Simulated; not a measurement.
# ZrOs2: one candidate structure, part 3 of 3

Aim: relax ZrOs2 from this start, tetragonal zirconia type (P4_2/nmc, No. 137), and see where it ends.

DFT PBE, scalar-relativistic, plane waves, PAW. The steps go on from the part before.

## Step 5: Full relaxation

File input.yaml:

```yaml
crystal:
  lattice:
    - [-1.8052129043, 1.8052129043, 4.5180355852]
    - [1.8052129043, -1.8052129043, 4.5180355852]
    - [1.8052129043, 1.8052129043, -4.5180355852]
  atoms:
    - { symbol: Zr, position: [0.0, 0.0, 0.0] }
    - { symbol: Os, position: [0.75, 0.25, 0.5] }
    - { symbol: Os, position: [0.25, 0.75, 0.5] }
basis:
  ecutwfc: 420
kpoints:
  mp_grid: { grid: [18, 18, 18] }
hamiltonian:
  xc: pbe
scf:
  occupations: { method: gaussian, width: 0.1 }
output:
  forces: true
  stress: true
  eigenvalues: true
  write_density: true
  write_potential: true
  elf: true
  volumetric_format: npy
relax:
  adjacent_minimum: "off"
  f_tol: 0.01
  max_steps: 80
  cell: { stress_tol: 0.05 }
```

Launch:

```sh
dft run input.yaml --threads 1 --pin off --max-ram 2560MiB --backend cpu --events-out ev --progress --plain --runs-dir out
```

Log:

```text
Warning: RAYON_NUM_THREADS=1 ignored (pool sized by the plan → 1); use --threads N
Engine: dft, aarch64-unknown-linux-gnu
Pseudopotentials: kind: paw
Pseudopotential: Zr, paw, valence charge 12, recommended cutoff 420 eV (normal), Zr.paw
Pseudopotential: Os, paw, valence charge 16, recommended cutoff 420 eV (normal), Os.paw
Functional definition: PBE
  parameter kappa = 0.804
  parameter beta = 0.06672455060314922
  exchange = pbe_x(kappa = kappa, mu = beta*pi^2/3)
  correlation = pbe_c(beta = beta)
Crystal: 3 atoms, lattice volume = 58.893 Å³
Basis set: ecut = 420 eV, 1147 PW (Γ), exchange–correlation on 72×72×72 points (8 copies of the dense FFT grid, shifted against one another)
Bands: 27, of which v1, the nominal top of the filled ones, is band 22 counted from 1 (21 counted from 0)
Symmetry: 16 space group operations
Space group: I4/mmm (ITA 139), of the structure as read, at distance tolerance 3.9e-5 Å
k-points: 480 of 5832
Non-local potential: Zr, projectors of the file, l = 0: 3, l = 1: 2, l = 2: 2, l = 3: 2
Non-local potential: Os, projectors of the file, l = 0: 3, l = 1: 2, l = 2: 2, l = 3: 1
PAW form: soft (Blöchl's): semilocal exchange-correlation on the pseudo side does not see the compensation charge
PAW one-centre angular grid: Zr, 590 points (default); XC on 64 Gauss nodes
PAW one-centre angular grid: Os, 590 points (default); XC on 64 Gauss nodes
Initial density: superposition of atomic densities (neutral atoms: chi_scale 0, normalization atom), corrected by the library's trained network
Initial wavefunctions: pseudopotential atomic-orbital guess
Functional: x = pbe(κ = 0.804, μ = 0.2195149727645171), c = pbe(β = 0.06672455060314922)
SCF iter   1: F=—  HF=-26951.652123 eV  |F-HF|=—  |Δ(HF+E_count)|=         —  Δρ=9.10e-3  dr2=5.92e-2  ethr=1.77e-3  ⟨swp⟩=4.8  Hψ=46934  notcnv=0
preconditioner: auto → Kerker (q_TF=auto, 2.599 Å⁻¹)  [metal: Δε(μ)=0.003 eV  Ē_g=4.613 eV  σ=0.100 eV  W_gap=0.02  n_scr=14 (ndim 8)  ℏωp=21.6 eV  f_vac=0.005  D(μ)=5.07/eV (n_scr^D=60)]
SCF iter   2: F=—  HF=-26951.648020 eV  |F-HF|=—  |Δ(HF+E_count)|=   4.10e-3  Δρ=4.86e-3  dr2=1.60e-2  ethr=1.35e-4  ⟨swp⟩=1.1  Hψ=16862  notcnv=0
SCF iter   3: F=—  HF=-26951.646886 eV  |F-HF|=—  |Δ(HF+E_count)|=   1.13e-3  Δρ=8.35e-4  dr2=5.06e-4  ethr=3.64e-5  ⟨swp⟩=2.2  Hψ=17255  notcnv=0
SCF iter   4: F=—  HF=-26951.647012 eV  |F-HF|=—  |Δ(HF+E_count)|=   1.25e-4  Δρ=2.55e-4  dr2=6.21e-5  ethr=1.15e-6  ⟨swp⟩=1.9  Hψ=14605  notcnv=0
SCF iter   5: F=—  HF=-26951.647028 eV  |F-HF|=—  |Δ(HF+E_count)|=   1.64e-5  Δρ=7.29e-5  dr2=5.98e-6  ethr=1.41e-7  ⟨swp⟩=1.9  Hψ=14752  notcnv=0
SCF iter   6: F=—  HF=-26951.647028 eV  |F-HF|=—  |Δ(HF+E_count)|=   2.71e-7  Δρ=1.98e-5  dr2=3.99e-7  ethr=1.36e-8  ⟨swp⟩=2.1  Hψ=15921  notcnv=0
SCF iter   7: F=-26951.647028 eV  HF=-26951.647028 eV  |F-HF|=5.89e-10  |Δ(HF+E_count)|=   5.17e-8  Δρ=4.48e-6  dr2=1.08e-8  ethr=2.27e-10  ⟨swp⟩=9.7  Hψ=81465  notcnv=0
SCF 1 converged in 7 iterations: F = -26951.647028 eV  dr2 = 1.08e-8
relax step   1: F+E_penalty+E_count = -26951.64702821 eV  Δ(F+E_penalty+E_count) = +0.000e0 eV  max|allowed force component| = 5.782e-18 eV/Å  Δτ_max = 0.0000 Å  P = -0.119 GPa  Ω = 58.893 Å³  (7 SCF iters, dr2 threshold 1.00e-7 eV, accepted)
Crystal: 3 atoms, lattice volume = 58.678 Å³
Basis set: ecut = 420 eV, 1131 PW (Γ), exchange–correlation on 72×72×72 points (8 copies of the dense FFT grid, shifted against one another)
Initial density: handed on by an earlier stage of this run
Initial wavefunctions: those handed on with the density
iter 1 solved again at ethr=7.09e-7 eV; its pass at ethr=3.10e-3 eV (dr2=3.12e-4 eV) is discarded
SCF iter   1: F=—  HF=-26951.647238 eV  |F-HF|=—  |Δ(HF+E_count)|=         —  Δρ=5.75e-4  dr2=3.27e-4  ethr=7.09e-7  ⟨swp⟩=2.7  Hψ=70904  notcnv=0
preconditioner: auto → Kerker (q_TF=auto, 2.600 Å⁻¹)  [metal: Δε(μ)=0.000 eV  Ē_g=4.634 eV  σ=0.100 eV  W_gap=0.00  n_scr=14 (ndim 8)  ℏωp=21.7 eV  f_vac=0.000  D(μ)=5.21/eV (n_scr^D=76)]
SCF iter   2: F=—  HF=-26951.647195 eV  |F-HF|=—  |Δ(HF+E_count)|=   4.32e-5  Δρ=3.47e-4  dr2=1.33e-4  ethr=7.09e-7  ⟨swp⟩=1.0  Hψ=12960  notcnv=0
SCF iter   3: F=—  HF=-26951.647155 eV  |F-HF|=—  |Δ(HF+E_count)|=   3.96e-5  Δρ=6.60e-5  dr2=4.82e-6  ethr=3.02e-7  ⟨swp⟩=2.2  Hψ=17301  notcnv=0
SCF iter   4: F=—  HF=-26951.647154 eV  |F-HF|=—  |Δ(HF+E_count)|=   8.03e-7  Δρ=2.35e-5  dr2=4.42e-7  ethr=1.10e-8  ⟨swp⟩=2.0  Hψ=17317  notcnv=0
iter 5 did not close the SCF: its close was put off for the readings that it lacked (scf_convergence_deferred on its scf_iter line)
SCF iter   5: F=-26951.647154 eV  HF=-26951.647154 eV  |F-HF|=1.28e-8  |Δ(HF+E_count)|=   9.31e-8  Δρ=5.70e-6  dr2=2.19e-8  ethr=1.01e-9  ⟨swp⟩=2.4  Hψ=17395  notcnv=0
SCF iter   6: F=-26951.647154 eV  HF=-26951.647154 eV  |F-HF|=6.91e-10  |Δ(HF+E_count)|=   1.40e-8  Δρ=1.21e-6  dr2=5.99e-10  ethr=4.97e-11  ⟨swp⟩=5.9  Hψ=74636  notcnv=0
SCF 2 converged in 6 iterations: F = -26951.647154 eV  dr2 = 5.99e-10
relax step   2: F+E_penalty+E_count = -26951.64715438 eV  Δ(F+E_penalty+E_count) = -1.262e-4 eV  max|allowed force component| = 5.782e-18 eV/Å  Δτ_max = 0.0000 Å  P = +0.509 GPa  Ω = 58.678 Å³  energy of the carried Pulay correction = +5.542e-5 eV  (6 SCF iters, dr2 threshold 3.00e-7 eV, accepted)
Crystal: 3 atoms, lattice volume = 59.066 Å³
Basis set: ecut = 420 eV, 1171 PW (Γ), exchange–correlation on 72×72×72 points (8 copies of the dense FFT grid, shifted against one another)
iter 1 solved again at ethr=7.05e-6 eV; its pass at ethr=3.10e-3 eV (dr2=3.10e-3 eV) is discarded
SCF iter   1: F=—  HF=-26951.646637 eV  |F-HF|=—  |Δ(HF+E_count)|=         —  Δρ=1.36e-3  dr2=3.15e-3  ethr=7.05e-6  ⟨swp⟩=2.8  Hψ=61136  notcnv=0
preconditioner: auto → Kerker (q_TF=auto, 2.598 Å⁻¹)  [metal: Δε(μ)=0.000 eV  Ē_g=4.601 eV  σ=0.100 eV  W_gap=0.00  n_scr=14 (ndim 8)  ℏωp=21.6 eV  f_vac=0.000  D(μ)=5.29/eV (n_scr^D=76)]
SCF iter   2: F=—  HF=-26951.646414 eV  |F-HF|=—  |Δ(HF+E_count)|=   2.24e-4  Δρ=6.08e-4  dr2=6.82e-4  ethr=7.05e-6  ⟨swp⟩=1.0  Hψ=12960  notcnv=0
SCF iter   3: F=—  HF=-26951.646345 eV  |F-HF|=—  |Δ(HF+E_count)|=   6.89e-5  Δρ=9.76e-5  dr2=7.71e-6  ethr=1.55e-6  ⟨swp⟩=1.4  Hψ=13250  notcnv=0
SCF iter   4: F=—  HF=-26951.646343 eV  |F-HF|=—  |Δ(HF+E_count)|=   1.63e-6  Δρ=1.86e-5  dr2=3.23e-7  ethr=1.75e-8  ⟨swp⟩=2.0  Hψ=16133  notcnv=0
iter 5 did not close the SCF: its close was put off for the readings that it lacked (scf_convergence_deferred on its scf_iter line)
SCF iter   5: F=-26951.646343 eV  HF=-26951.646343 eV  |F-HF|=8.64e-9  |Δ(HF+E_count)|=   2.05e-8  Δρ=5.48e-6  dr2=3.85e-8  ethr=7.35e-10  ⟨swp⟩=2.2  Hψ=17472  notcnv=0
SCF iter   6: F=-26951.646343 eV  HF=-26951.646343 eV  |F-HF|=3.13e-10  |Δ(HF+E_count)|=   1.43e-9  Δρ=1.68e-6  dr2=2.54e-9  ethr=8.75e-11  ⟨swp⟩=6.0  Hψ=75238  notcnv=0
SCF 3 converged in 6 iterations: F = -26951.646343 eV  dr2 = 2.54e-9
relax step   3: F+E_penalty+E_count = -26951.64634332 eV  Δ(F+E_penalty+E_count) = +8.111e-4 eV  max|allowed force component| = 8.095e-18 eV/Å  Δτ_max = 0.0000 Å  P = -0.833 GPa  Ω = 59.066 Å³  energy of the carried Pulay correction = -7.240e-5 eV  (6 SCF iters, dr2 threshold 3.00e-7 eV, rejected (line search))
Crystal: 3 atoms, lattice volume = 58.813 Å³
iter 1 solved again at ethr=5.28e-6 eV; its pass at ethr=3.10e-3 eV (dr2=2.32e-3 eV) is discarded
SCF iter   1: F=—  HF=-26951.647603 eV  |F-HF|=—  |Δ(HF+E_count)|=         —  Δρ=1.13e-3  dr2=2.22e-3  ethr=5.28e-6  ⟨swp⟩=2.3  Hψ=57860  notcnv=0
preconditioner: auto → Kerker (q_TF=auto, 2.599 Å⁻¹)  [metal: Δε(μ)=0.002 eV  Ē_g=4.617 eV  σ=0.100 eV  W_gap=0.01  n_scr=14 (ndim 8)  ℏωp=21.7 eV  f_vac=0.000  D(μ)=5.21/eV (n_scr^D=76)]
SCF iter   2: F=—  HF=-26951.647449 eV  |F-HF|=—  |Δ(HF+E_count)|=   1.54e-4  Δρ=5.13e-4  dr2=4.92e-4  ethr=5.04e-6  ⟨swp⟩=1.0  Hψ=12960  notcnv=0
SCF iter   3: F=—  HF=-26951.647399 eV  |F-HF|=—  |Δ(HF+E_count)|=   5.03e-5  Δρ=7.69e-5  dr2=4.07e-6  ethr=1.12e-6  ⟨swp⟩=1.4  Hψ=13185  notcnv=0
SCF iter   4: F=—  HF=-26951.647398 eV  |F-HF|=—  |Δ(HF+E_count)|=   4.73e-7  Δρ=1.08e-5  dr2=3.95e-8  ethr=9.25e-9  ⟨swp⟩=2.2  Hψ=17407  notcnv=0
SCF iter   5: F=—  HF=-26951.647399 eV  |F-HF|=—  |Δ(HF+E_count)|=   8.37e-9  Δρ=2.00e-6  dr2=1.57e-9  ethr=8.98e-11  ⟨swp⟩=2.1  Hψ=20435  notcnv=0
SCF iter   6: F=—  HF=-26951.647399 eV  |F-HF|=—  |Δ(HF+E_count)|=  6.44e-10  Δρ=4.56e-7  dr2=1.15e-10  ethr=3.58e-12  ⟨swp⟩=2.5  Hψ=21123  notcnv=0
SCF iter   7: F=-26951.647399 eV  HF=-26951.647399 eV  |F-HF|=7.28e-12  |Δ(HF+E_count)|=  5.09e-11  Δρ=1.28e-7  dr2=1.22e-11  ethr=1.00e-12  ⟨swp⟩=5.4  Hψ=56989  notcnv=0
SCF 4 converged in 7 iterations: F = -26951.647399 eV  dr2 = 1.22e-11
relax step   4: F+E_penalty+E_count = -26951.64739850 eV  Δ(F+E_penalty+E_count) = -2.441e-4 eV  max|allowed force component| = 2.313e-18 eV/Å  Δτ_max = 0.0000 Å  P = +0.067 GPa  Ω = 58.813 Å³  energy of the carried Pulay correction = +1.475e-5 eV  (7 SCF iters, accepted)
Crystal: 3 atoms, lattice volume = 58.836 Å³
iter 1 solved again at ethr=1.50e-8 eV; its pass at ethr=3.10e-3 eV (dr2=6.58e-6 eV) is discarded
SCF iter   1: F=—  HF=-26951.647410 eV  |F-HF|=—  |Δ(HF+E_count)|=         —  Δρ=6.85e-5  dr2=5.05e-6  ethr=1.50e-8  ⟨swp⟩=3.0  Hψ=62615  notcnv=0
preconditioner: auto → Kerker (q_TF=auto, 2.599 Å⁻¹)  [metal: Δε(μ)=0.001 eV  Ē_g=4.621 eV  σ=0.100 eV  W_gap=0.00  n_scr=14 (ndim 8)  ℏωp=21.6 eV  f_vac=0.000  D(μ)=5.23/eV (n_scr^D=76)]
SCF iter   2: F=—  HF=-26951.647407 eV  |F-HF|=—  |Δ(HF+E_count)|=   2.82e-6  Δρ=3.99e-5  dr2=1.85e-6  ethr=1.15e-8  ⟨swp⟩=1.0  Hψ=12960  notcnv=0
SCF iter   3: F=—  HF=-26951.647406 eV  |F-HF|=—  |Δ(HF+E_count)|=   4.77e-7  Δρ=8.07e-6  dr2=8.92e-8  ethr=4.21e-9  ⟨swp⟩=2.2  Hψ=16634  notcnv=0
iter 4 did not close the SCF: its close was put off for the readings that it lacked (scf_convergence_deferred on its scf_iter line)
SCF iter   4: F=-26951.647406 eV  HF=-26951.647406 eV  |F-HF|=8.84e-10  |Δ(HF+E_count)|=   2.52e-8  Δρ=3.09e-6  dr2=7.02e-9  ethr=2.03e-10  ⟨swp⟩=2.0  Hψ=16584  notcnv=0
iter 5 did not close the SCF: its close was put off for the readings that it lacked (scf_convergence_deferred on its scf_iter line)
SCF iter   5: F=-26951.647406 eV  HF=-26951.647406 eV  |F-HF|=1.86e-10  |Δ(HF+E_count)|=   1.20e-9  Δρ=7.86e-7  dr2=4.74e-10  ethr=1.60e-11  ⟨swp⟩=2.2  Hψ=17334  notcnv=0
SCF iter   6: F=-26951.647406 eV  HF=-26951.647406 eV  |F-HF|=1.46e-11  |Δ(HF+E_count)|=  2.18e-10  Δρ=2.04e-7  dr2=2.30e-11  ethr=1.08e-12  ⟨swp⟩=4.8  Hψ=63738  notcnv=0
SCF 5 converged in 6 iterations: F = -26951.647406 eV  dr2 = 2.30e-11
relax step   5: F+E_penalty+E_count = -26951.64740643 eV  Δ(F+E_penalty+E_count) = -7.933e-6 eV  max|allowed force component| = 6.939e-18 eV/Å  Δτ_max = 0.0000 Å  P = +0.001 GPa  Ω = 58.836 Å³  energy of the carried Pulay correction = +8.965e-6 eV  (6 SCF iters, accepted)
Initial wavefunctions: pseudopotential atomic-orbital guess (no wavefunctions were taken with the density)
iter 1 solved again at ethr=1.59e-7 eV; its pass at ethr=3.10e-3 eV (dr2=7.01e-5 eV) is discarded
SCF iter   1: F=—  HF=-26951.647401 eV  |F-HF|=—  |Δ(HF+E_count)|=         —  Δρ=6.71e-6  dr2=3.89e-9  ethr=1.59e-7  ⟨swp⟩=3.3  Hψ=80270  notcnv=0
eigensolver tolerance schedule: the retry pair's looser diagonalisation over-reported the residual by 18012.95 of it (diagonalisation noise at 12.54 of the residual, at the tolerance the schedule requests for it); recorded, not acted on — ethr = c·dr2/N_el stays at c = 1.0e-1
preconditioner: auto → Kerker (q_TF=auto, 2.599 Å⁻¹)  [metal: Δε(μ)=0.000 eV  Ē_g=4.621 eV  σ=0.100 eV  W_gap=0.00  n_scr=14 (ndim 8)  ℏωp=21.6 eV  f_vac=0.000  D(μ)=5.23/eV (n_scr^D=76)]
SCF iter   2: F=—  HF=-26951.647397 eV  |F-HF|=—  |Δ(HF+E_count)|=   3.92e-6  Δρ=3.46e-6  dr2=1.04e-9  ethr=8.85e-12  ⟨swp⟩=3.5  Hψ=32990  notcnv=0
SCF iter   3: F=—  HF=-26951.647397 eV  |F-HF|=—  |Δ(HF+E_count)|=  7.31e-10  Δρ=9.20e-7  dr2=9.88e-11  ethr=2.36e-12  ⟨swp⟩=2.6  Hψ=21875  notcnv=0
iter 4 did not close the SCF: its close was put off for the readings that it lacked (scf_convergence_deferred on its scf_iter line)
SCF iter   4: F=-26951.647397 eV  HF=-26951.647397 eV  |F-HF|=0.00e0  |Δ(HF+E_count)|=  9.09e-11  Δρ=1.19e-7  dr2=4.72e-12  ethr=1.00e-12  ⟨swp⟩=1.0  Hψ=12960  notcnv=0
iter 5 did not close the SCF: its close was put off for the readings that it lacked (scf_convergence_deferred on its scf_iter line)
SCF iter   5: F=-26951.647397 eV  HF=-26951.647397 eV  |F-HF|=1.46e-11  |Δ(HF+E_count)|=  7.28e-12  Δρ=2.85e-8  dr2=7.81e-13  ethr=1.00e-12  ⟨swp⟩=1.0  Hψ=12960  notcnv=0
iter 6 did not close the SCF: its close was put off for the readings that it lacked (scf_convergence_deferred on its scf_iter line)
SCF iter   6: F=-26951.647397 eV  HF=-26951.647397 eV  |F-HF|=7.28e-12  |Δ(HF+E_count)|=  7.28e-12  Δρ=1.12e-8  dr2=1.18e-13  ethr=1.00e-12  ⟨swp⟩=1.0  Hψ=12960  notcnv=0
iter 7 did not close the SCF: its close was put off for the readings that it lacked (scf_convergence_deferred on its scf_iter line)
SCF iter   7: F=-26951.647397 eV  HF=-26951.647397 eV  |F-HF|=7.28e-12  |Δ(HF+E_count)|=  1.46e-11  Δρ=1.67e-9  dr2=3.29e-15  ethr=1.00e-12  ⟨swp⟩=1.0  Hψ=12960  notcnv=0
SCF iter   8: F=-26951.647397 eV  HF=-26951.647397 eV  |F-HF|=1.46e-11  |Δ(HF+E_count)|=  3.64e-12  Δρ=4.07e-10  dr2=1.90e-16  ethr=1.00e-12  ⟨swp⟩=2.0  Hψ=33183  notcnv=0
SCF 6 converged in 8 iterations: F = -26951.647397 eV  dr2 = 1.90e-16
relax step   6: F+E_penalty+E_count = -26951.64739697 eV  Δ(F+E_penalty+E_count) = +9.466e-6 eV  max|allowed force component| = 6.939e-18 eV/Å  Δτ_max = 0.0000 Å  P = +0.001 GPa  Ω = 58.836 Å³  stress off target by 1.22e-3 GPa  SCF on the basis re-selected at this cell (its energy is not comparable with the rows above)  (8 SCF iters)
basis re-selected at this cell: Δ(F+E_penalty+E_count) = +9.466e-6 eV, ΔP = +0.000 GPa vs the last step (what re-selecting the basis moved, of the pressure what is left beyond the Pulay correction that the steps carried, after the strain that the cell walked since its last selection, with what the two solves' SCF thresholds leave and, on support functions, any second-order correction that the steps lacked; it is no measure of the basis error at this ecutwfc). This SCF's stress stands 1.22e-3 GPa from its target on what of the cell is left free (relax.cell.stress_tol is 5.00e-2 GPa) and its largest allowed force component is 6.94e-18 eV/Å (relax.f_tol is 1.00e-2 eV/Å): within both
SCF converged after 8 iterations
Free energy (F): -26951.647397 eV
Harris-Foulkes:  -26951.647397 eV  (|F-HF|=1.46e-11)
Internal energy: -26951.621251 eV  (E = F + TS)
E sigma→0 (E₀):  -26951.634324 eV
Entropy (-TS):   -0.026146 eV (-8.715 meV/atom)
Fermi energy:    17.196277 eV
--- Per-component energies (eV) ---
  E_band       = -451.590567
  E_kinetic    = 1455.233163
  E_local      = -3420.596782  (includes V_loc(G=0)·N_el)
  E_nonlocal   = 77.369646
  E_hartree    = 1346.104559
  E_xc         = -693.168047
  E_vxc        = -756.396121  (∫ρ·V_xc dr)
  E_paw        = -20977.606914  (= ΣΔE_a)
  E_vpaw       = -499.409468  (= ΣTr[D̂ρ^β])
  E_aug_tail   = -0.000124  (compensation charges beyond the density's cutoff)
  E_ewald      = -4738.956751
  E_smearing   = -0.026146  (= −TS)
  E_closure    = 0.000000  (closes the sum)
  Σ components = -26951.647397   (vs F -26951.647397, Δ=0.00e0)
--- Forces (eV/Å), atoms counted from 1 ---
  atom   1  Zr    -0.00000000     0.00000000     0.00000000
  atom   2  Os     0.00000000    -0.00000000    -0.00000000
  atom   3  Os     0.00000000    -0.00000000     0.00000000
  max |Σ_I F_I| component: 9.74e-18 eV/Å
--- Stress (GPa, compression-positive) ---
        0.000395       0.000000       0.000000
        0.000000       0.000395      -0.000000
        0.000000      -0.000000       0.001220
  P = ⅓ Tr σ = 0.0007 GPa (0.007 kbar)
--- Band table (eV; the first three rows and the last of 480) ---
  k-point 0: bands = ["-68.8143", "-68.6746", "-31.6614", "-28.6980", "-28.6980", "-28.1694", "-27.9523", "-27.8334", "-27.8334", "-9.6794", "-9.6794", "-9.6215", "8.8963", "11.2496", "11.7148", "12.4733", "14.1046", "14.1046", "16.5292", "16.8820", "16.9133", "16.9133", "18.2033", "19.0037", "19.4263", "19.4263", "19.7918"]
  k-point 1: bands = ["-68.8122", "-68.6767", "-31.6610", "-28.7019", "-28.6707", "-28.1660", "-27.9555", "-27.8646", "-27.8308", "-9.6843", "-9.6833", "-9.6211", "9.0088", "11.3400", "11.7981", "12.5452", "14.0275", "14.1884", "16.5175", "16.5823", "16.8140", "17.1828", "18.2831", "18.3196", "19.3264", "19.6625", "20.1951"]
  k-point 2: bands = ["-68.8061", "-68.6827", "-31.6595", "-28.7128", "-28.5916", "-28.1562", "-27.9648", "-27.9540", "-27.8233", "-9.6984", "-9.6944", "-9.6203", "9.3270", "11.6090", "12.0377", "12.7698", "13.8184", "14.4367", "16.0614", "16.4544", "16.7403", "17.3534", "17.6886", "18.5073", "18.8620", "19.3085", "20.0838"]
  k-point 479: bands = ["-68.8143", "-68.6746", "-31.6739", "-28.6985", "-28.6985", "-28.1488", "-27.9513", "-27.8333", "-27.8333", "-9.6720", "-9.6720", "-9.6691", "9.7793", "10.8016", "11.7584", "13.2503", "13.2503", "13.8110", "14.2501", "14.7329", "17.9197", "17.9197", "19.0916", "19.7699", "20.0568", "20.8530", "21.5379"]
--- Relaxed structure (5 steps of the walk, 4 accepted, 1 SCFs on fresh bases) ---
  F+E_penalty+E_count = -26951.64739697 eV   max|allowed force component| = 6.939e-18 eV/Å   (the final SCF, on the basis selected at the relaxed cell)
  cell:  # Å, volume = 58.8361 Å³
    - [-1.807300220073859, 1.807300220073859, 4.503223655006059]
    - [1.807300220073859, -1.807300220073859, 4.503223655006059]
    - [1.807300220073859, 1.807300220073859, -4.503223655006059]
  atoms:
    - { symbol: Zr, position: [1.9760735782456748e-35, -1.000191899006598e-35, 9.758816792390768e-36] }
    - { symbol: Os, position: [0.7499999999999999, 0.25000000000000006, 0.49999999999999994] }
    - { symbol: Os, position: [0.25000000000000006, 0.7499999999999999, 0.49999999999999994] }
```

Run time: 5 min. Hardware: 1 thread of Arm Neoverse V1, shared host; peak memory 0.84 GiB.

The steps of the relaxation:

```csv
step,energy from step 1 (eV/cell),largest force component (eV/Å),pressure (GPa),volume (Å³)
1,0.0000,0.0000,-0.12,58.89
2,-0.0001,0.0000,0.51,58.68
3,0.0007,0.0000,-0.83,59.07
4,-0.0004,0.0000,0.07,58.81
5,-0.0004,0.0000,0.00,58.84
6,-0.0004,0.0000,0.00,58.84
```

Step 1 is the start. Step 6 repeats the geometry before it on a plane-wave basis chosen anew for that cell, so its energy need not be comparable with the rows above. Step 3 was tried and not accepted.

Lengths and angles in the start's conventional setting:

|  | before | after | change |
| --- | --- | --- | --- |
| a (Å) | 3.610 | 3.615 | +0.1 % |
| b (Å) | 3.610 | 3.615 | +0.1 % |
| c (Å) | 9.036 | 9.006 | -0.3 % |
| volume (Å³/atom) | 19.63 | 19.61 | -0.1 % |
| shortest distance (Å) | 2.553 | 2.556 | +0.1 % |
| space group (0.01 Å) | I4/mmm | I4/mmm | same |

The run keeps the 16 symmetry operations of the start, so it could not have lowered the symmetry.

Axes a, b and c in the maps are those of this run's conventional cell (a, b, c = 3.615, 3.615, 9.006 Å).

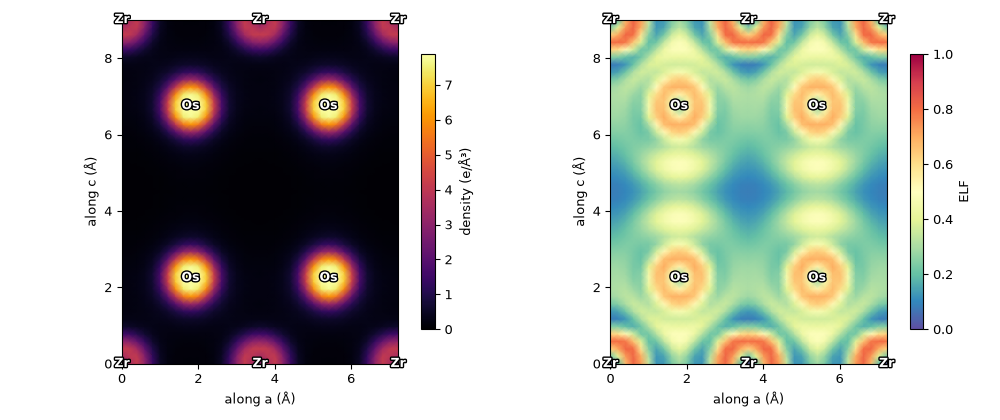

Density (left) and ELF (right) in a lattice plane of the grid's cell (edges 3.61 and 9.01 Å, at 0.000 of the third edge), which holds Zr and Os. Only atoms in the plane are labelled. Both are smooth fields of the valence electrons: close to the nuclei they are not physical.

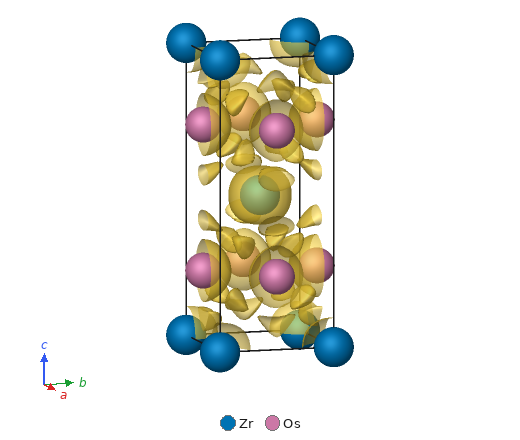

Surface of ELF = 0.41, drawn in one cell.

The highest ELF values outside the cores: 0.49 beside Os, off the lines to its neighbours, 1.5 Å from Os; 0.47 between the atoms, 1.6 Å from Os.

## Step 6: Results

What follows sums up all 3 parts. Changes of volume or cell count from the first structure of part 1.

Formation energies count from the elements, computed with the same settings in runs not shown here.

```
                          quantity                                                                      value
               cell (conventional)  a = 3.615 Å, b = 3.615 Å, c = 9.006 Å, α = 90.00°, β = 90.00°, γ = 90.00°
                       space group                                                           I4/mmm (No. 139)
                            volume                                                              19.61 Å³/atom
                   gap on the mesh                                                               none (metal)
formation energy from the elements                                                             +0.432 eV/atom
```

**Reading.** The structure ended in another space group than at the start: P4_2/nmc to I4/mmm. The formation energy of +0.43 eV/atom is positive, so the elements lie lower than this structure; another structure of the compound can lie lower. Spin-orbit coupling is left out for Os.
